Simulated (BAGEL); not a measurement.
# CH6AlAs (SMILES C[AsH][AlH2]): PBE0/6-31G(d) (density fitting with qzvpp-jkfit, spherical functions)

What is the energy change on altering one bond length of CH6AlAs at PBE0/6-31G* (density fitting with qzvpp-jkfit, spherical functions)? 

The results are computed with BAGEL 1.2.2.

1 further run of the same task is left out (set aside as unsound or not needed).

## (1) The structure to begin with

CH6AlAs has 9 atoms, charge 0, and is taken as a singlet. As SMILES, `C[AsH][AlH2]`. Geometry: relaxed at PBE0-D4/def2-TZVP.

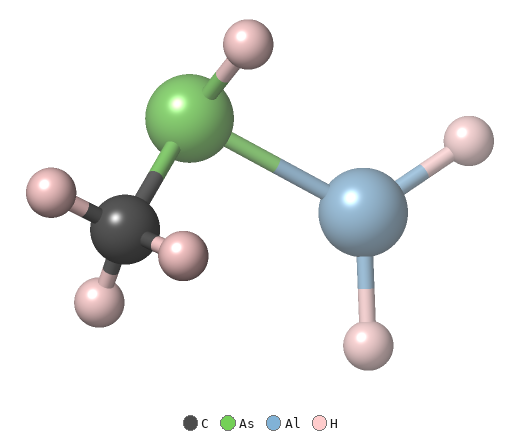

The structure, seen from a chosen angle (carbon dark grey, arsenic green, aluminium light blue, hydrogen pink).

## (2) The energy at PBE0/6-31G(d) (density fitting with qzvpp-jkfit, spherical functions)

calc.json

```json
{ "bagel": [

{
  "title": "molecule",
  "basis": "6-31gs.json",
  "df_basis": "qzvpp-jkfit",
  "angstrom": true,
  "geometry": [
    { "atom": "C", "xyz": [   -0.476000,    1.159700,   -0.848800 ] },
    { "atom": "As", "xyz": [    0.508200,   -0.554800,   -1.021900 ] },
    { "atom": "Al", "xyz": [    0.155300,   -1.450100,    1.201600 ] },
    { "atom": "H", "xyz": [   -0.278300,    1.758200,   -1.737700 ] },
    { "atom": "H", "xyz": [   -1.541200,    0.931500,   -0.812600 ] },
    { "atom": "H", "xyz": [   -0.203000,    1.727200,    0.038100 ] },
    { "atom": "H", "xyz": [    1.894100,   -0.044000,   -0.644900 ] },
    { "atom": "H", "xyz": [    1.212900,   -2.461900,    1.818100 ] },
    { "atom": "H", "xyz": [   -1.183400,   -1.112000,    1.991000 ] }
  ]
},
{
  "title": "ks",
  "xc_func": "pbe0",
  "charge": 0
},
{
  "title": "print",
  "file": "orbitals.molden",
  "orbitals": true
}

]}
```

The basis set 6-31G* is read from a file made from the Basis Set Exchange's data (not shown).

On the command line:

```sh
$ BAGEL_NUM_THREADS=1 BAGEL calc.json > calc.out
```

Output:

```text
* using 1 threads per process

  ===============================================================
  ===============================================================

  *** Geometry ***

  { "atom" : "C", "xyz" : [     -0.899510,      2.191515,     -1.604000 ] },
  { "atom" : "As", "xyz" : [      0.960359,     -1.048420,     -1.931111 ] },
  { "atom" : "Al", "xyz" : [      0.293474,     -2.740292,      2.270695 ] },
  { "atom" : "H", "xyz" : [     -0.525911,      3.322516,     -3.283777 ] },
  { "atom" : "H", "xyz" : [     -2.912446,      1.760280,     -1.535591 ] },
  { "atom" : "H", "xyz" : [     -0.383614,      3.263935,      0.071999 ] },
  { "atom" : "H", "xyz" : [      3.579330,     -0.083148,     -1.218684 ] },
  { "atom" : "H", "xyz" : [      2.292049,     -4.652317,      3.435711 ] },
  { "atom" : "H", "xyz" : [     -2.236302,     -2.101375,      3.762445 ] },

  Number of auxiliary basis functions:      577

  Since a DF basis is specified, we compute 2- and 3-index integrals:
    o Being stored without compression. Storage requirement is 0.027 GB

  Number of basis functions:       76
  Number of electrons      :       58

    * METHOD: MOLECULE                             0.38

  *** Kohn-Sham DFT ***

    * Removing 15442 points whose weight is below 1.00e-10
    * Grid points: 118712

  === Nuclear Repulsion ===
   231.1797221086

       - DIIS with orbital gradients will be used.

  === KS iteration (pbe0 / 6-31gs.json) ===
      0      -2422.64373483          0.09418651           0.43
      1      -2199.99705877          0.20939020           0.38
      2      -2322.66300444          0.08790813           0.38
      3      -2243.76561205          0.23032724           0.38
      4      -2256.12802050          0.19640049           0.38
      5      -2257.18228399          0.19674626           0.38
      6      -2257.19384724          0.19619645           0.38
      7      -2259.58437623          0.21496827           0.38
      8      -2324.76029541          0.10368093           0.38
      9      -2403.80295731          0.18866682           0.38
[... 19 lines of this table left out ...]
     29      -2519.25808757          0.00000012           0.38
     30      -2519.25808757          0.00000005           0.38
     31      -2519.25808757          0.00000002           0.38
     32      -2519.25808757          0.00000001           0.38
    * SCF iteration converged.

    * Permanent dipole moment:
           (    0.114561,    -0.438571,    -0.185626) a.u.

    * METHOD: KS                                  13.23

    * METHOD: PRINT                                0.02

  ===============================================================
```

Run time: 14 s. Hardware: 1 thread of Arm Neoverse V1, shared host; peak memory 0.48 GiB.

## (3) The distorted shape

dft.json

```json
{ "bagel": [

{
  "title": "molecule",
  "basis": "6-31gs.json",
  "df_basis": "qzvpp-jkfit",
  "angstrom": true,
  "geometry": [
    { "atom": "C", "xyz": [   -0.516950,    1.074575,   -0.981835 ] },
    { "atom": "As", "xyz": [    0.467250,   -0.639925,   -1.154935 ] },
    { "atom": "Al", "xyz": [    0.114350,   -1.535225,    1.068565 ] },
    { "atom": "H", "xyz": [   -0.319250,    1.673075,   -1.870735 ] },
    { "atom": "H", "xyz": [   -1.582150,    0.846375,   -0.945635 ] },
    { "atom": "H", "xyz": [   -0.203000,    1.727200,    0.038100 ] },
    { "atom": "H", "xyz": [    1.853150,   -0.129125,   -0.777935 ] },
    { "atom": "H", "xyz": [    1.171950,   -2.547025,    1.685065 ] },
    { "atom": "H", "xyz": [   -1.224350,   -1.197125,    1.857965 ] }
  ]
},
{
  "title": "ks",
  "xc_func": "pbe0"
},
{
  "title": "print",
  "file": "orbitals.molden",
  "orbitals": true
}

]}
```

The basis set 6-31G* is read from a file made from the Basis Set Exchange's data (not shown).

On the command line:

```sh
$ BAGEL_NUM_THREADS=1 BAGEL dft.json > dft.out
```

Output:

```text
* using 1 threads per process

  ===============================================================
  ===============================================================

  *** Geometry ***

  { "atom" : "C", "xyz" : [     -0.976894,      2.030652,     -1.855399 ] },
  { "atom" : "As", "xyz" : [      0.882975,     -1.209283,     -2.182511 ] },
  { "atom" : "Al", "xyz" : [      0.216090,     -2.901155,      2.019295 ] },
  { "atom" : "H", "xyz" : [     -0.603295,      3.161654,     -3.535177 ] },
  { "atom" : "H", "xyz" : [     -2.989830,      1.599417,     -1.786991 ] },
  { "atom" : "H", "xyz" : [     -0.383614,      3.263935,      0.071999 ] },
  { "atom" : "H", "xyz" : [      3.501946,     -0.244011,     -1.470084 ] },
  { "atom" : "H", "xyz" : [      2.214665,     -4.813180,      3.184311 ] },
  { "atom" : "H", "xyz" : [     -2.313686,     -2.262238,      3.511045 ] },

  Number of auxiliary basis functions:      577

  Since a DF basis is specified, we compute 2- and 3-index integrals:
    o Being stored without compression. Storage requirement is 0.027 GB

  Number of basis functions:       76
  Number of electrons      :       58

    * METHOD: MOLECULE                             0.39

  *** Kohn-Sham DFT ***

    * Removing 15234 points whose weight is below 1.00e-10
    * Grid points: 118920

  === Nuclear Repulsion ===
   230.4407491664

       - DIIS with orbital gradients will be used.

  === KS iteration (pbe0 / 6-31gs.json) ===
      0      -2422.83848786          0.09406730           0.41
      1      -2200.77405340          0.20903919           0.38
      2      -2322.79042955          0.08711716           0.38
      3      -2187.82485419          0.25561410           0.38
      4      -2251.87156162          0.19199799           0.37
      5      -2390.06772189          0.18266650           0.38
      6      -2399.90224686          0.17177668           0.38
      7      -2403.04774637          0.20337642           0.38
      8      -2330.14081449          0.14207952           0.38
      9      -2506.76909321          0.11575992           0.38
     10      -2500.24291636          0.11639126           0.38
     11      -2516.47711085          0.08869818           0.38
     12      -2502.60874901          0.13956338           0.38
     13      -2504.96172826          0.12287308           0.38
     14      -2513.67719341          0.08976767           0.38
     15      -2518.56478244          0.03552928           0.38
     16      -2519.20141982          0.00808528           0.38
     17      -2519.23984249          0.00332591           0.38
     18      -2519.24564115          0.00079937           0.38
     19      -2519.24597713          0.00009634           0.38
     20      -2519.24598006          0.00007139           0.38
     21      -2519.24598230          0.00000955           0.38
     22      -2519.24598233          0.00000387           0.38
     23      -2519.24598234          0.00000098           0.38
     24      -2519.24598234          0.00000027           0.38
     25      -2519.24598234          0.00000007           0.38
     26      -2519.24598234          0.00000003           0.38
     27      -2519.24598234          0.00000001           0.38
     28      -2519.24598234          0.00000000           0.38
    * SCF iteration converged.

    * Permanent dipole moment:
           (    0.111968,    -0.396232,    -0.171151) a.u.

    * METHOD: KS                                  11.61

    * METHOD: PRINT                                0.01

  ===============================================================
```

Wall time 12 s (1 thread of Arm Neoverse V1, shared host); peak memory 0.48 GiB.

## (4) What came out

Level: PBE0/6-31G* (density fitting with qzvpp-jkfit, spherical functions).

```
                                                         quantity           value
                                        first shape: total energy  -2519.25809 Eh
                                       first shape: dipole moment          1.25 D
                                         first shape: HOMO energy        -6.55 eV
                                         first shape: LUMO energy        -1.63 eV
                                       first shape: HOMO–LUMO gap         4.91 eV
                                    distorted shape: total energy  -2519.24598 Eh
                                   distorted shape: dipole moment          1.13 D
                                     distorted shape: HOMO energy        -6.53 eV
                                     distorted shape: LUMO energy        -1.65 eV
                                   distorted shape: HOMO–LUMO gap         4.89 eV
energy change with the C1–H6 bond stretched from 1.088 to 1.251 Å        0.329 eV
```

What this shows: With the C1–H6 bond stretched from 1.088 to 1.251 Å the energy rises by 0.33 eV (31.8 kJ/mol). The first shape isn't relaxed at this level, so the change isn't measured from a minimum.
